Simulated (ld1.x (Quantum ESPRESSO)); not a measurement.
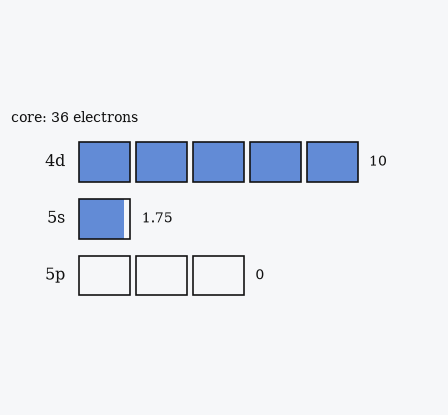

**Figure 1.** The valence shells of the reference configuration: a box for each of the 2l + 1 orbitals, shaded by the share of the shell that is filled, with the electron count at the right.

**Cd: pseudopotential generation**

System: cadmium (Cd, Z = 48), core [Kr], reference valence 4d10 5s1.75 5p0 (an ion of charge +0.25), valence charge 12.
Method: ultrasoft potential, PBEsol, fully relativistic, made with ld1.x (Quantum ESPRESSO) 7.5.

### Outcome

| quantity | value |
| --- | --- |
| outcome | ended with an error |
| hardware | 1 CPU thread, shared host |
| wall time | 1.4 s |

### What went wrong

The generator stopped with the message “chargeps: negative rho”. In words: the spherical valence density built from the smooth waves and the augmentation charge turned negative at some radius.

### Input file
```
 &input
   title='Cd', zed=48., rel=2, dft='PBESOL', iswitch=3,
   config='[Kr] 4d10 5s1.75 5p0', rel_dist='average',
   nld=5, rlderiv=3.15, eminld=-3.0, emaxld=5.0, deld=0.02
 /
 &inputp
   pseudotype=3, tm=.true., lloc=-1, rcloc=2.50,
   nlcc=.false.,
   file_pseudopw='Cd.UPF', file_wfcaegen='ae.wfc', file_wfcncgen='nc.wfc', file_beta='beta', file_chi='chi', file_wfcusgen='us.wfc'
 /
6
5S  1  0   1.75   0.00  1.55  1.85  0.0
5S  1  0   0.00   0.50  1.55  1.85  0.0
5P  2  1   0.00   0.00  2.45  2.90  0.0
5P  2  1   0.00   1.65  2.45  2.90  0.0
4D  3  2  10.00   0.00  1.55  1.85  0.0
4D  3  2   0.00  -0.30  1.55  1.85  0.0
 &test
   configts(1)='4d10 5s1.75 5p0'
 /
```

Run as:
```bash
ld1.x < Cd.in > Cd.out
```

### Output
```
     Program LD1 v.7.5
     --------------------------- All-electron run ----------------------------

     Cd
     dirac relativistic calculation

     atomic number is 48.00
     dft =PBESOL   lsd =0 sic =0 latt =0  beta=0.20 tr2=1.0E-14
     Exchange-correlation= PBESOL
                           (   1   4  10   8   0   0   0)
     mesh =1239 r(mesh) =  99.86297 a.u. xmin = -7.00 dx = 0.01250
     1 Ry =  13.60569312 eV, c = 137.03599908

     n l j   nl                  e(Ry)          e(Ha)          e(eV)
     Spin orbit split results
     1 0 0.5 1S 1( 2.00)     -1947.5054      -973.7527    -26497.1614
     2 0 0.5 2S 1( 2.00)      -289.1988      -144.5994     -3934.7494
     2 1 0.5 2P 1( 2.00)      -269.2773      -134.6386     -3663.7036
     2 1 1.5 2P 1( 4.00)      -255.1433      -127.5717     -3471.4018
     3 0 0.5 3S 1( 2.00)       -54.0092       -27.0046      -734.8331
     3 1 0.5 3P 1( 2.00)       -46.0261       -23.0131      -626.2176
     3 1 1.5 3P 1( 4.00)       -43.5020       -21.7510      -591.8745
     4 0 0.5 4S 1( 2.00)        -7.9245        -3.9623      -107.8187
     4 1 0.5 4P 1( 2.00)        -5.3637        -2.6819       -72.9774
     4 1 1.5 4P 1( 4.00)        -4.9339        -2.4670       -67.1297
     3 2 1.5 3D 1( 4.00)       -29.3631       -14.6815      -399.5051
     3 2 2.5 3D 1( 6.00)       -28.8499       -14.4250      -392.5235
     4 2 1.5 4D 1( 4.00)        -1.0452        -0.5226       -14.2202
     4 2 2.5 4D 1( 6.00)        -0.9937        -0.4969       -13.5204
     5 0 0.5 5S 1( 1.75)        -0.5477        -0.2739        -7.4522
     5 1 0.5 5P 1( 0.00)        -0.1993        -0.0997        -2.7121
     5 1 1.5 5P 1( 0.00)        -0.1827        -0.0913        -2.4857
     Averaged results
     1 0     1S 1( 2.00)     -1947.5054      -973.7527    -26497.1614
     2 0     2S 1( 2.00)      -289.1988      -144.5994     -3934.7494
     2 1     2P 1( 6.00)      -259.8546      -129.9273     -3535.5024
     3 0     3S 1( 2.00)       -54.0092       -27.0046      -734.8331
     3 1     3P 1( 6.00)       -44.3434       -22.1717      -603.3222
     4 0     4S 1( 2.00)        -7.9245        -3.9623      -107.8187
     4 1     4P 1( 6.00)        -5.0772        -2.5386       -69.0789
     3 2     3D 1(10.00)       -29.0552       -14.5276      -395.3161
     4 2     4D 1(10.00)        -1.0143        -0.5072       -13.8003
     5 0     5S 1( 1.75)        -0.5477        -0.2739        -7.4522
     5 1     5P 1( 0.00)        -0.1882        -0.0941        -2.5612

     final scf error:  7.1E-15 reached in  23 iterations

     Etot =  -11186.744422 Ry,   -5593.372211 Ha, -152203.411653 eV

     Ekin =   11730.032765 Ry,    5865.016382 Ha,  159595.226122 eV
     Encl =  -27140.534785 Ry,  -13570.267393 Ha, -369265.787484 eV
     Eh   =    4527.752610 Ry,    2263.876305 Ha,   61603.212549 eV
     Exc  =    -303.995012 Ry,    -151.997506 Ha,   -4136.062840 eV

     normalization and overlap integrals

     s(1S/1S) =  1.000000  <r> =   0.0304  <r2> =    0.0013  r(max) =   0.0196
     s(2S/2S) =  1.000000  <r> =   0.1313  <r2> =    0.0204  r(max) =   0.1112
     s(2P/2P) =  1.000000  <r> =   0.1112  <r2> =    0.0152  r(max) =   0.0866
     s(2P/2P) =  1.000000  <r> =   0.1164  <r2> =    0.0165  r(max) =   0.0899
     s(3S/3S) =  1.000000  <r> =   0.3583  <r2> =    0.1470  r(max) =   0.3259
     s(3P/3P) =  1.000000  <r> =   0.3496  <r2> =    0.1422  r(max) =   0.3100
     s(3P/3P) =  1.000000  <r> =   0.3606  <r2> =    0.1510  r(max) =   0.3218
     s(4S/4S) =  1.000000  <r> =   0.8791  <r2> =    0.8761  r(max) =   0.7916
     s(4P/4P) =  1.000000  <r> =   0.9391  <r2> =    1.0111  r(max) =   0.8322
     s(4P/4P) =  1.000000  <r> =   0.9705  <r2> =    1.0802  r(max) =   0.8533
     s(3D/3D) =  1.000000  <r> =   0.3328  <r2> =    0.1319  r(max) =   0.2635
     s(3D/3D) =  1.000000  <r> =   0.3363  <r2> =    0.1345  r(max) =   0.2668
     s(4D/4D) =  1.000000  <r> =   1.2749  <r2> =    1.9805  r(max) =   0.9790
     s(4D/4D) =  1.000000  <r> =   1.2954  <r2> =    2.0485  r(max) =   0.9913
     s(5S/5S) =  1.000000  <r> =   2.8073  <r2> =    9.0809  r(max) =   2.2906
     s(5P/5P) =  1.000000  <r> =   3.9392  <r2> =   18.3846  r(max) =   3.0156
     s(5P/5P) =  1.000000  <r> =   4.1207  <r2> =   20.1128  r(max) =   3.1702

     ------------------------ End of All-electron run ------------------------

     --------------------- Generating US pseudopotential ---------------------

      Generating local potential from pseudized AE potential:
      Matching radius rcloc =   2.5000

      Local pseudo, rcloc= 2.469 Estimated cut-off energy=     4.00 Ry

     Fully relativistic calculation: |psi|^2

     Wfc 5S LC norm =  0.99995171 SC norm =  0.00004672 missing  0.00000157

     Wfc 5P LC norm =  0.99997691 SC norm =  0.00002298 missing  0.00000011

     Wfc 5P LC norm =  0.99997906 SC norm =  0.00001793 missing  0.00000302

     Wfc 4D LC norm =  0.99975589 SC norm =  0.00024409 missing  0.00000002

     Wfc 4D LC norm =  0.99976232 SC norm =  0.00023747 missing  0.00000021

      Wfc   5S  rcut= 1.535  Using Troullier-Martins method
      Wfc-us  5S rcutus= 1.829  Estimated cut-off energy=    35.63 Ry

      Wfc   5S  rcut= 1.535  Using Troullier-Martins method
      Wfc-us  5S rcutus= 1.829  Estimated cut-off energy=    13.13 Ry

      Wfc   5P  rcut= 2.469  Using Troullier-Martins method
      Wfc-us  5P rcutus= 2.869  Estimated cut-off energy=     9.02 Ry

      Wfc   5P  rcut= 2.469  Using Troullier-Martins method
      Wfc-us  5P rcutus= 2.869  Estimated cut-off energy=     8.95 Ry

      Wfc   5P  rcut= 2.469  Using Troullier-Martins method
      Wfc-us  5P rcutus= 2.869  Estimated cut-off energy=    14.65 Ry

      Wfc   5P  rcut= 2.469  Using Troullier-Martins method
      Wfc-us  5P rcutus= 2.869  Estimated cut-off energy=    14.02 Ry

      Wfc   4D  rcut= 1.535  Using Troullier-Martins method
      Wfc-us  4D rcutus= 1.829  Estimated cut-off energy=    35.31 Ry

      Wfc   4D  rcut= 1.535  Using Troullier-Martins method
      Wfc-us  4D rcutus= 1.829  Estimated cut-off energy=    35.25 Ry

      Wfc   4D  rcut= 1.535  Using Troullier-Martins method
      Wfc-us  4D rcutus= 1.829  Estimated cut-off energy=    44.52 Ry

      Wfc   4D  rcut= 1.535  Using Troullier-Martins method
      Wfc-us  4D rcutus= 1.829  Estimated cut-off energy=    42.99 Ry

       Warning: n=1, l=0 expected 0 nodes, found 1
       Setting wfc to zero for this iteration
       (This warning will only be printed once per wavefunction)

       Zero norm: self consistency problem; state:  3 (l=  0, j=0.5)

     ------------------- End of pseudopotential generation -------------------

     --------------------------- All-electron run ----------------------------

     Cd
     dirac relativistic calculation

     atomic number is 48.00
     dft =PBESOL   lsd =0 sic =0 latt =0  beta=0.20 tr2=1.0E-14
     Exchange-correlation= PBESOL
                           (   1   4  10   8   0   0   0)
     mesh =1239 r(mesh) =  99.86297 a.u. xmin = -7.00 dx = 0.01250
     1 Ry =  13.60569312 eV, c = 137.03599908

     n l j   nl                  e(Ry)          e(Ha)          e(eV)
     Spin orbit split results
     1 0 0.5 1S 1( 2.00)     -1947.5054      -973.7527    -26497.1614
     2 0 0.5 2S 1( 2.00)      -289.1988      -144.5994     -3934.7494
     2 1 0.5 2P 1( 2.00)      -269.2773      -134.6386     -3663.7036
     2 1 1.5 2P 1( 4.00)      -255.1433      -127.5717     -3471.4018
     3 0 0.5 3S 1( 2.00)       -54.0092       -27.0046      -734.8331
     3 1 0.5 3P 1( 2.00)       -46.0261       -23.0131      -626.2176
     3 1 1.5 3P 1( 4.00)       -43.5020       -21.7510      -591.8745
     4 0 0.5 4S 1( 2.00)        -7.9245        -3.9623      -107.8187
     4 1 0.5 4P 1( 2.00)        -5.3637        -2.6819       -72.9774
     4 1 1.5 4P 1( 4.00)        -4.9339        -2.4670       -67.1297
     3 2 1.5 3D 1( 4.00)       -29.3631       -14.6815      -399.5051
     3 2 2.5 3D 1( 6.00)       -28.8499       -14.4250      -392.5235
     4 2 1.5 4D 1( 4.00)        -1.0452        -0.5226       -14.2202
     4 2 2.5 4D 1( 6.00)        -0.9937        -0.4969       -13.5204
     5 0 0.5 5S 1( 1.75)        -0.5477        -0.2739        -7.4522
     5 1 0.5 5P 1( 0.00)        -0.1993        -0.0997        -2.7121
     5 1 1.5 5P 1( 0.00)        -0.1827        -0.0913        -2.4857
     Averaged results
     1 0     1S 1( 2.00)     -1947.5054      -973.7527    -26497.1614
     2 0     2S 1( 2.00)      -289.1988      -144.5994     -3934.7494
     2 1     2P 1( 6.00)      -259.8546      -129.9273     -3535.5024
     3 0     3S 1( 2.00)       -54.0092       -27.0046      -734.8331
     3 1     3P 1( 6.00)       -44.3434       -22.1717      -603.3222
     4 0     4S 1( 2.00)        -7.9245        -3.9623      -107.8187
     4 1     4P 1( 6.00)        -5.0772        -2.5386       -69.0789
     3 2     3D 1(10.00)       -29.0552       -14.5276      -395.3161
     4 2     4D 1(10.00)        -1.0143        -0.5072       -13.8003
     5 0     5S 1( 1.75)        -0.5477        -0.2739        -7.4522
     5 1     5P 1( 0.00)        -0.1882        -0.0941        -2.5612

     final scf error:  7.1E-15 reached in  23 iterations

     Etot =  -11186.744422 Ry,   -5593.372211 Ha, -152203.411653 eV

     Ekin =   11730.032765 Ry,    5865.016382 Ha,  159595.226122 eV
     Encl =  -27140.534785 Ry,  -13570.267393 Ha, -369265.787484 eV
     Eh   =    4527.752610 Ry,    2263.876305 Ha,   61603.212549 eV
     Exc  =    -303.995012 Ry,    -151.997506 Ha,   -4136.062840 eV

     normalization and overlap integrals

     s(1S/1S) =  1.000000  <r> =   0.0304  <r2> =    0.0013  r(max) =   0.0196
     s(2S/2S) =  1.000000  <r> =   0.1313  <r2> =    0.0204  r(max) =   0.1112
     s(2P/2P) =  1.000000  <r> =   0.1112  <r2> =    0.0152  r(max) =   0.0866
     s(2P/2P) =  1.000000  <r> =   0.1164  <r2> =    0.0165  r(max) =   0.0899
     s(3S/3S) =  1.000000  <r> =   0.3583  <r2> =    0.1470  r(max) =   0.3259
     s(3P/3P) =  1.000000  <r> =   0.3496  <r2> =    0.1422  r(max) =   0.3100
     s(3P/3P) =  1.000000  <r> =   0.3606  <r2> =    0.1510  r(max) =   0.3218
     s(4S/4S) =  1.000000  <r> =   0.8791  <r2> =    0.8761  r(max) =   0.7916
     s(4P/4P) =  1.000000  <r> =   0.9391  <r2> =    1.0111  r(max) =   0.8322
     s(4P/4P) =  1.000000  <r> =   0.9705  <r2> =    1.0802  r(max) =   0.8533
     s(3D/3D) =  1.000000  <r> =   0.3328  <r2> =    0.1319  r(max) =   0.2635
     s(3D/3D) =  1.000000  <r> =   0.3363  <r2> =    0.1345  r(max) =   0.2668
     s(4D/4D) =  1.000000  <r> =   1.2749  <r2> =    1.9805  r(max) =   0.9790
     s(4D/4D) =  1.000000  <r> =   1.2954  <r2> =    2.0485  r(max) =   0.9913
     s(5S/5S) =  1.000000  <r> =   2.8073  <r2> =    9.0809  r(max) =   2.2906
     s(5P/5P) =  1.000000  <r> =   3.9392  <r2> =   18.3846  r(max) =   3.0156
     s(5P/5P) =  1.000000  <r> =   4.1207  <r2> =   20.1128  r(max) =   3.1702

     ------------------------ End of All-electron run ------------------------

     Computing logarithmic derivative in   3.15052
       Zero norm: self consistency problem; state:  3 (l=  0, j=0.5)

       Warning: n=3, l=2 expected 0 nodes, found 1
       Setting wfc to zero for this iteration
       (This warning will only be printed once per wavefunction)

       Zero norm: self consistency problem; state:  1 (l=  2, j=1.5)
       Zero norm: self consistency problem; state:  2 (l=  2, j=2.5)
       Zero norm: self consistency problem; state:  3 (l=  0, j=0.5)
       Zero norm: self consistency problem; state:  1 (l=  2, j=1.5)
       Zero norm: self consistency problem; state:  2 (l=  2, j=2.5)
       Zero norm: self consistency problem; state:  1 (l=  2, j=1.5)
       Zero norm: self consistency problem; state:  2 (l=  2, j=2.5)
       Zero norm: self consistency problem; state:  3 (l=  0, j=0.5)
       Zero norm: self consistency problem; state:  1 (l=  2, j=1.5)
       Zero norm: self consistency problem; state:  3 (l=  0, j=0.5)

 %%%%%%%%%%%%%%%%%%%%%%%%%%%%%%%%%%%%%%%%%%%%%%%%%%%%%%%%%%%%%%%%%%%%%%%%%%%%%%
     Error in routine chargeps (1):
     negative rho
 %%%%%%%%%%%%%%%%%%%%%%%%%%%%%%%%%%%%%%%%%%%%%%%%%%%%%%%%%%%%%%%%%%%%%%%%%%%%%%

     stopping ...
```

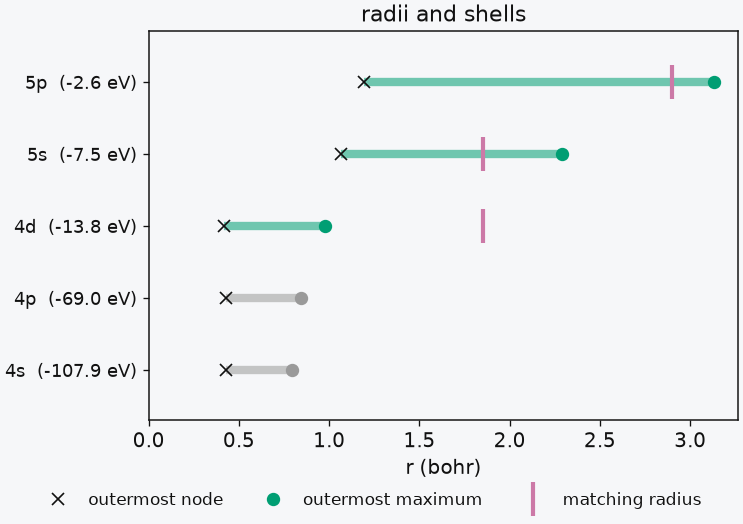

**Figure 2.** Outer shells of the all-electron reference atom: each bar runs from the outermost node (or the nucleus) to the outermost maximum of u(r); the tick is the radius chosen for the pseudo-wave. Shells without a tick have no pseudo-wave of their own. Levels, nodes and maxima are from ld1.x, scalar-relativistic.

- Radii against the shells: 4d: 1.85 bohr, outside the maximum; 5s: 1.85 bohr, between node and maximum; 5p: 2.90 bohr, between node and maximum.
